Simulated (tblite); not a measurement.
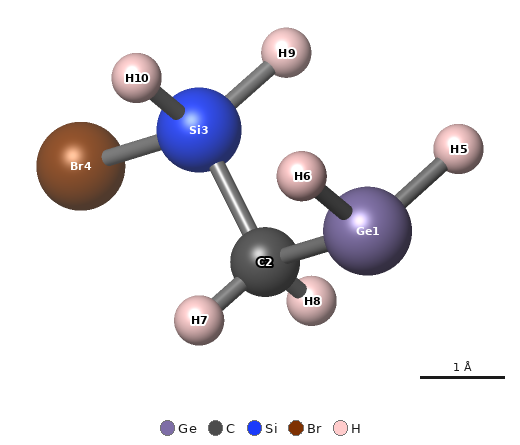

**Figure 1.** The input geometry (ball-and-stick view, seen at a tilt; atoms are numbered from 1 in the order of the input). Sticks mark near contacts. Bond lengths as drawn: Br–Si 2.26 Å, C–Ge 1.95 Å, C–H 1.10 to 1.11 Å, C–Si 1.85 Å, Ge–H 1.55 Å and H–Si 1.47 Å.

Geometry relaxation, with input and output: CH$_{6}$BrGeSi (part 1 of 2)

System: CH$_{6}$BrGeSi, multiplicity 2, SMILES [GeH2][CH2][SiH2]Br.
Method: GFN2-xTB geometry optimisation, gas phase (tblite 0.8.0).

It belongs to a series of runs on one base structure; here: H removed from Ge.

The input
```
{"job": {"kind": "relax", "xc": "GFN2-xTB", "basis": "xTB"}, "charge": 0, "multiplicity": 2}
Ge     1.916100     0.222100     0.103600
C      0.305800    -0.774900    -0.376900
Si    -1.195300     0.204100     0.098700
Br    -3.054900    -0.952000    -0.461300
H      1.909900     1.570900    -0.653600
H      1.905100     0.497400     1.627600
H      0.305700    -1.740600     0.177600
H      0.311800    -0.969600    -1.454900
H     -1.192700     1.482600    -0.630800
H     -1.202700     0.464700     1.547400
```

The first line tells a small driver script what to run in tblite; the rest is the geometry in Å.

Launched with:
```bash
OMP_NUM_THREADS=1 python <driver script> task.json out
```

The program's output
```
step      E/eV     max force
  0    -351.68542    1.271
  1    -351.73967    0.994
  2    -351.78669    0.568
  3    -351.81250    0.500
  4    -351.83019    0.411
  5    -351.84161    0.370
  6    -351.85248    0.387
  7    -351.85880    0.273
  8    -351.86250    0.149
  9    -351.86426    0.129
 10    -351.86514    0.094
 11    -351.86551    0.059
 12    -351.86565    0.049
 13    -351.86576    0.038
 14    -351.86584    0.034
 15    -351.86590    0.023
 16    -351.86596    0.032
 17    -351.86604    0.033
 18    -351.86615    0.038
 19    -351.86624    0.035
 20    -351.86631    0.023
 21    -351.86636    0.018
 22    -351.86641    0.023
 23    -351.86645    0.026
 24    -351.86649    0.019
 25    -351.86652    0.016
 26    -351.86655    0.019
 27    -351.86660    0.019
 28    -351.86663    0.018
 29    -351.86666    0.013
 30    -351.86668    0.015
 31    -351.86669    0.012
 32    -351.86671    0.012
 33    -351.86672    0.010
 34    -351.86672    0.008
```

Trajectory as extended XYZ (Å, eV, eV/Å), 35 frames, from step=0 to step=34
```
10
Properties=species:S:1:pos:R:3:forces:R:3 step=0 energy=-351.68542
Ge    1.9161    0.2221    0.1036    1.2310  -0.2880  -0.1270
C     0.3058   -0.7749   -0.3769   -0.1910  -1.0410  -0.0090
Si   -1.1953    0.2041    0.0987   -0.6300   0.6920   0.2650
Br   -3.0549   -0.9520   -0.4613    0.4090   0.2990   0.1540
H     1.9099    1.5709   -0.6536   -0.2380   0.1990   0.2090
H     1.9051    0.4974    1.6276   -0.2460   0.2800   0.0010
H     0.3057   -1.7406    0.1776    0.0570   0.4430  -0.5270
H     0.3118   -0.9696   -1.4549    0.0230  -0.1740   0.2290
H    -1.1927    1.4826   -0.6308   -0.2170  -0.2520   0.0460
H    -1.2027    0.4647    1.5474   -0.1970  -0.1580  -0.2410
10
Properties=species:S:1:pos:R:3:forces:R:3 step=1 energy=-351.73967
Ge    1.9337    0.2180    0.1018    0.9070  -0.3730  -0.1620
C     0.3031   -0.7898   -0.3770   -0.2290  -0.1240   0.0130
Si   -1.2043    0.2140    0.1025   -0.1820   0.2900   0.1040
Br   -3.0490   -0.9478   -0.4591    0.3170   0.2600   0.1330
H     1.9065    1.5738   -0.6506   -0.2160   0.1750   0.2080
H     1.9016    0.5014    1.6276   -0.2160   0.2690  -0.0110
H     0.3065   -1.7342    0.1701    0.0330  -0.0620  -0.2450
H     0.3122   -0.9721   -1.4516    0.0030  -0.2170   0.0780
H    -1.1958    1.4790   -0.6301   -0.2140  -0.1040  -0.0300
H    -1.2055    0.4624    1.5439   -0.2030  -0.1140  -0.0890
10
Properties=species:S:1:pos:R:3:forces:R:3 step=2 energy=-351.78669
Ge    1.9679    0.2053    0.0963    0.4080  -0.3610  -0.1590
C     0.2952   -0.8001   -0.3767   -0.0490   0.5570  -0.0020
Si   -1.2136    0.2269    0.1072    0.2390  -0.0840  -0.0360
Br   -3.0372   -0.9383   -0.4543    0.1530   0.1710   0.0880
H     1.8987    1.5801   -0.6433   -0.1510   0.0950   0.2100
H     1.8938    0.5110    1.6273   -0.1460   0.2250  -0.0620
H     0.3078   -1.7332    0.1596   -0.0130  -0.4410   0.0200
H     0.3124   -0.9795   -1.4479   -0.0380  -0.2050  -0.0470
H    -1.2034    1.4743   -0.6307   -0.2030   0.1000  -0.1310
H    -1.2126    0.4581    1.5398   -0.1990  -0.0560   0.1190
10
Properties=species:S:1:pos:R:3:forces:R:3 step=3 energy=-351.81250
Ge    1.9972    0.1911    0.0901    0.0610  -0.2400  -0.1130
C     0.2901   -0.7990   -0.3767    0.1570   0.4730   0.0450
Si   -1.2161    0.2344    0.1099    0.4090  -0.1660  -0.0700
Br   -3.0270   -0.9292   -0.4496    0.0230   0.0860   0.0460
H     1.8910    1.5858   -0.6347   -0.0830   0.0080   0.2070
H     1.8862    0.5212    1.6259   -0.0800   0.1670  -0.1190
H     0.3084   -1.7392    0.1527   -0.0500  -0.3420   0.0360
H     0.3118   -0.9877   -1.4460   -0.0670  -0.1480  -0.0780
H    -1.2120    1.4731   -0.6334   -0.1860   0.1860  -0.1650
H    -1.2208    0.4543    1.5393   -0.1840  -0.0250   0.2110
10
Properties=species:S:1:pos:R:3:forces:R:3 step=4 energy=-351.83019
Ge    2.0216    0.1762    0.0834   -0.1690  -0.0730  -0.0410
C     0.2900   -0.7939   -0.3756    0.3190   0.1100   0.0170
Si   -1.2116    0.2387    0.1113    0.4040  -0.0680  -0.0330
Br   -3.0186   -0.9206   -0.4451   -0.0500   0.0250   0.0160
H     1.8836    1.5901   -0.6240   -0.0200  -0.0740   0.1900
H     1.8788    0.5322    1.6222   -0.0190   0.1020  -0.1680
H     0.3079   -1.7475    0.1465   -0.0700  -0.1050  -0.0120
H     0.3101   -0.9966   -1.4454   -0.0780  -0.0640  -0.0230
H    -1.2222    1.4753   -0.6384   -0.1600   0.1610  -0.1350
H    -1.2307    0.4507    1.5425   -0.1570  -0.0130   0.1900
10
Properties=species:S:1:pos:R:3:forces:R:3 step=5 energy=-351.84161
Ge    2.0337    0.1661    0.0786   -0.2280   0.0550   0.0190
C     0.2961   -0.7905   -0.3748    0.3280  -0.1690  -0.0250
Si   -1.2020    0.2410    0.1119    0.2830   0.0580   0.0180
Br   -3.0142   -0.9148   -0.4421   -0.0340   0.0160   0.0100
H     1.8787    1.5913   -0.6139    0.0130  -0.1190   0.1640
H     1.8739    0.5408    1.6168    0.0130   0.0520  -0.1870
H     0.3062   -1.7537    0.1421   -0.0610   0.0540  -0.0410
H     0.3075   -1.0031   -1.4451   -0.0630  -0.0070   0.0160
H    -1.2315    1.4793   -0.6438   -0.1270   0.0770  -0.0740
H    -1.2396    0.4482    1.5477   -0.1240  -0.0160   0.1000
10
Properties=species:S:1:pos:R:3:forces:R:3 step=6 energy=-351.85248
Ge    2.0400    0.1576    0.0746   -0.1800   0.1620   0.0720
C     0.3086   -0.7898   -0.3748    0.1840  -0.3360  -0.0540
Si   -1.1865    0.2442    0.1128    0.0980   0.1550   0.0610
Br   -3.0106   -0.9089   -0.4389    0.0420   0.0370   0.0190
H     1.8743    1.5898   -0.6007    0.0280  -0.1390   0.1200
H     1.8696    0.5501    1.6076    0.0290   0.0050  -0.1790
H     0.3034   -1.7590    0.1374   -0.0260   0.1370  -0.0400
H     0.3039   -1.0094   -1.4446   -0.0240   0.0320   0.0190
H    -1.2430    1.4846   -0.6505   -0.0770  -0.0320   0.0060
H    -1.2508    0.4455    1.5546   -0.0740  -0.0200  -0.0240
10
Properties=species:S:1:pos:R:3:forces:R:3 step=7 energy=-351.85880
Ge    2.0390    0.1559    0.0737   -0.0840   0.1700   0.0800
C     0.3191   -0.7933   -0.3757    0.0000  -0.2680  -0.0510
Si   -1.1746    0.2476    0.1140   -0.0090   0.1400   0.0580
Br   -3.0080   -0.9049   -0.4368    0.1060   0.0600   0.0300
H     1.8725    1.5861   -0.5910    0.0200  -0.1150   0.0810
H     1.8679    0.5554    1.5988    0.0220  -0.0110  -0.1390
H     0.3013   -1.7610    0.1349    0.0060   0.0910  -0.0070
H     0.3012   -1.0125   -1.4446    0.0100   0.0310  -0.0130
H    -1.2509    1.4876   -0.6544   -0.0370  -0.0810   0.0460
H    -1.2585    0.4437    1.5586   -0.0350  -0.0180  -0.0850
10
Properties=species:S:1:pos:R:3:forces:R:3 step=8 energy=-351.86250
Ge    2.0359    0.1582    0.0747   -0.0140   0.1030   0.0530
C     0.3249   -0.7984   -0.3771   -0.1160  -0.0880  -0.0320
Si   -1.1673    0.2512    0.1153   -0.0360   0.0600   0.0270
Br   -3.0048   -0.9017   -0.4351    0.1270   0.0670   0.0320
H     1.8720    1.5818   -0.5841    0.0040  -0.0640   0.0470
H     1.8675    0.5579    1.5912    0.0060  -0.0050  -0.0810
H     0.3002   -1.7613    0.1341    0.0230  -0.0060   0.0330
H     0.3000   -1.0136   -1.4452    0.0290   0.0120  -0.0460
H    -1.2559    1.4880   -0.6558   -0.0120  -0.0700   0.0480
H    -1.2634    0.4425    1.5595   -0.0110  -0.0080  -0.0810
10
Properties=species:S:1:pos:R:3:forces:R:3 step=9 energy=-351.86426
Ge    2.0341    0.1611    0.0761   -0.0040   0.0230   0.0150
C     0.3253   -0.8021   -0.3783   -0.1230   0.0350  -0.0140
Si   -1.1644    0.2538    0.1164   -0.0160  -0.0120  -0.0030
Br   -3.0010   -0.8990   -0.4338    0.1050   0.0530   0.0250
H     1.8718    1.5786   -0.5800   -0.0080  -0.0180   0.0240
H     1.8674    0.5591    1.5862   -0.0050   0.0080  -0.0300
H     0.3001   -1.7617    0.1344    0.0230  -0.0580   0.0480
H     0.2999   -1.0140   -1.4464    0.0290  -0.0020  -0.0540
H    -1.2585    1.4870   -0.6556   -0.0010  -0.0310   0.0300
H    -1.2658    0.4419    1.5585    0.0000   0.0040  -0.0420
10
Properties=species:S:1:pos:R:3:forces:R:3 step=10 energy=-351.86514
Ge    2.0337    0.1626    0.0770   -0.0210  -0.0310  -0.0120
C     0.3233   -0.8038   -0.3792   -0.0730   0.0590  -0.0050
Si   -1.1635    0.2552    0.1170    0.0070  -0.0410  -0.0150
Br   -2.9969   -0.8965   -0.4325    0.0620   0.0270   0.0130
H     1.8714    1.5768   -0.5774   -0.0120   0.0120   0.0100
H     1.8671    0.5600    1.5832   -0.0090   0.0160   0.0030
H     0.3005   -1.7628    0.1352    0.0150  -0.0510   0.0350
H     0.3005   -1.0143   -1.4479    0.0220  -0.0060  -0.0370
H    -1.2599    1.4859   -0.6550    0.0040   0.0040   0.0120
H    -1.2672    0.4415    1.5572    0.0050   0.0120  -0.0040
10
Properties=species:S:1:pos:R:3:forces:R:3 step=11 energy=-351.86551
Ge    2.0335    0.1626    0.0770   -0.0340  -0.0440  -0.0200
C     0.3211   -0.8040   -0.3796   -0.0210   0.0210  -0.0050
Si   -1.1632    0.2553    0.1171    0.0140  -0.0270  -0.0110
Br   -2.9940   -0.8949   -0.4318    0.0250   0.0050   0.0020
H     1.8710    1.5764   -0.5761   -0.0110   0.0190   0.0050
H     1.8667    0.5608    1.5820   -0.0100   0.0170   0.0130
H     0.3009   -1.7639    0.1359    0.0080  -0.0180   0.0130
H     0.3011   -1.0145   -1.4491    0.0140  -0.0040  -0.0140
H    -1.2605    1.4854   -0.6545    0.0070   0.0170   0.0060
H    -1.2678    0.4416    1.5565    0.0080   0.0150   0.0110
10
Properties=species:S:1:pos:R:3:forces:R:3 step=12 energy=-351.86565
Ge    2.0329    0.1618    0.0767   -0.0320  -0.0330  -0.0160
C     0.3200   -0.8040   -0.3799    0.0050  -0.0150  -0.0070
Si   -1.1629    0.2550    0.1169    0.0110  -0.0030  -0.0010
Br   -2.9924   -0.8943   -0.4314    0.0060  -0.0070  -0.0030
H     1.8706    1.5766   -0.5755   -0.0100   0.0150   0.0040
H     1.8664    0.5614    1.5818   -0.0090   0.0130   0.0110
H     0.3012   -1.7645    0.1363    0.0030   0.0030  -0.0010
H     0.3016   -1.0147   -1.4497    0.0090  -0.0040  -0.0020
H    -1.2606    1.4855   -0.6542    0.0090   0.0150   0.0070
H    -1.2678    0.4419    1.5564    0.0100   0.0150   0.0090
10
Properties=species:S:1:pos:R:3:forces:R:3 step=13 energy=-351.86576
Ge    2.0316    0.1608    0.0762   -0.0200  -0.0140  -0.0070
C     0.3193   -0.8042   -0.3803    0.0140  -0.0340  -0.0080
Si   -1.1625    0.2547    0.1168    0.0050   0.0160   0.0070
Br   -2.9913   -0.8940   -0.4313   -0.0050  -0.0140  -0.0060
H     1.8701    1.5769   -0.5750   -0.0100   0.0080   0.0040
H     1.8660    0.5620    1.5819   -0.0090   0.0080   0.0060
H     0.3015   -1.7648    0.1366    0.0000   0.0110  -0.0090
H     0.3021   -1.0149   -1.4502    0.0040  -0.0060   0.0020
H    -1.2605    1.4859   -0.6538    0.0100   0.0100   0.0090
H    -1.2676    0.4424    1.5565    0.0120   0.0130   0.0040
10
Properties=species:S:1:pos:R:3:forces:R:3 step=14 energy=-351.86584
Ge    2.0301    0.1597    0.0758   -0.0030   0.0060   0.0020
C     0.3190   -0.8049   -0.3807    0.0110  -0.0310  -0.0070
Si   -1.1619    0.2547    0.1169    0.0000   0.0230   0.0090
Br   -2.9904   -0.8940   -0.4313   -0.0080  -0.0150  -0.0070
H     1.8696    1.5773   -0.5746   -0.0110   0.0000   0.0040
H     1.8656    0.5626    1.5820   -0.0100   0.0030  -0.0010
H     0.3017   -1.7651    0.1368   -0.0030   0.0060  -0.0120
H     0.3026   -1.0151   -1.4507    0.0000  -0.0100   0.0010
H    -1.2601    1.4864   -0.6533    0.0110   0.0060   0.0100
H    -1.2672    0.4431    1.5567    0.0130   0.0110   0.0000
10
Properties=species:S:1:pos:R:3:forces:R:3 step=15 energy=-351.86590
Ge    2.0287    0.1590    0.0754    0.0110   0.0180   0.0090
C     0.3188   -0.8058   -0.3812    0.0020  -0.0140  -0.0040
Si   -1.1615    0.2550    0.1170   -0.0010   0.0160   0.0060
Br   -2.9898   -0.8943   -0.4314   -0.0060  -0.0120  -0.0050
H     1.8690    1.5776   -0.5742   -0.0120  -0.0050   0.0030
H     1.8650    0.5632    1.5820   -0.0110   0.0000  -0.0050
H     0.3018   -1.7652    0.1368   -0.0050  -0.0050  -0.0100
H     0.3030   -1.0155   -1.4511   -0.0030  -0.0130  -0.0020
H    -1.2596    1.4869   -0.6527    0.0110   0.0060   0.0090
H    -1.2666    0.4438    1.5568    0.0130   0.0090  -0.0010
10
Properties=species:S:1:pos:R:3:forces:R:3 step=16 energy=-351.86596
Ge    2.0278    0.1587    0.0753    0.0180   0.0240   0.0120
C     0.3187   -0.8068   -0.3817   -0.0050   0.0060   0.0000
Si   -1.1610    0.2555    0.1172    0.0000   0.0020   0.0000
Br   -2.9894   -0.8948   -0.4317    0.0000  -0.0060  -0.0030
H     1.8682    1.5778   -0.5737   -0.0120  -0.0070   0.0020
H     1.8643    0.5637    1.5819   -0.0120  -0.0030  -0.0070
H     0.3018   -1.7656    0.1366   -0.0070  -0.0160  -0.0060
H     0.3033   -1.0162   -1.4515   -0.0060  -0.0150  -0.0050
H    -1.2590    1.4876   -0.6520    0.0110   0.0070   0.0070
H    -1.2658    0.4447    1.5569    0.0130   0.0080   0.0000
10
Properties=species:S:1:pos:R:3:forces:R:3 step=17 energy=-351.86604
Ge    2.0269    0.1587    0.0753    0.0200   0.0230   0.0120
C     0.3184   -0.8081   -0.3824   -0.0090   0.0260   0.0040
Si   -1.1604    0.2563    0.1176    0.0020  -0.0170  -0.0080
Br   -2.9887   -0.8956   -0.4320    0.0090   0.0020   0.0010
H     1.8668    1.5780   -0.5730   -0.0130  -0.0070   0.0010
H     1.8630    0.5644    1.5818   -0.0120  -0.0040  -0.0070
H     0.3017   -1.7663    0.1362   -0.0080  -0.0230  -0.0020
H     0.3036   -1.0173   -1.4521   -0.0080  -0.0140  -0.0050
H    -1.2579    1.4887   -0.6510    0.0100   0.0080   0.0040
H    -1.2645    0.4461    1.5571    0.0110   0.0060   0.0010
10
Properties=species:S:1:pos:R:3:forces:R:3 step=18 energy=-351.86615
Ge    2.0262    0.1590    0.0755    0.0130   0.0160   0.0090
C     0.3180   -0.8095   -0.3833   -0.0060   0.0370   0.0070
Si   -1.1596    0.2570    0.1178    0.0040  -0.0320  -0.0150
Br   -2.9877   -0.8965   -0.4324    0.0170   0.0110   0.0060
H     1.8646    1.5782   -0.5721   -0.0120  -0.0050  -0.0020
H     1.8610    0.5653    1.5814   -0.0130  -0.0050  -0.0040
H     0.3013   -1.7677    0.1355   -0.0090  -0.0210  -0.0010
H     0.3037   -1.0192   -1.4530   -0.0110  -0.0100  -0.0010
H    -1.2562    1.4902   -0.6495    0.0070   0.0060   0.0010
H    -1.2625    0.4480    1.5574    0.0090   0.0030   0.0000
```

The GFN2-xTB geometry optimisation behind this (10 atoms in its input) took 0.19 s on one thread of Arm Neoverse V1, with a peak memory of 0.18 GiB. The host was shared with other jobs, which can slow a run.
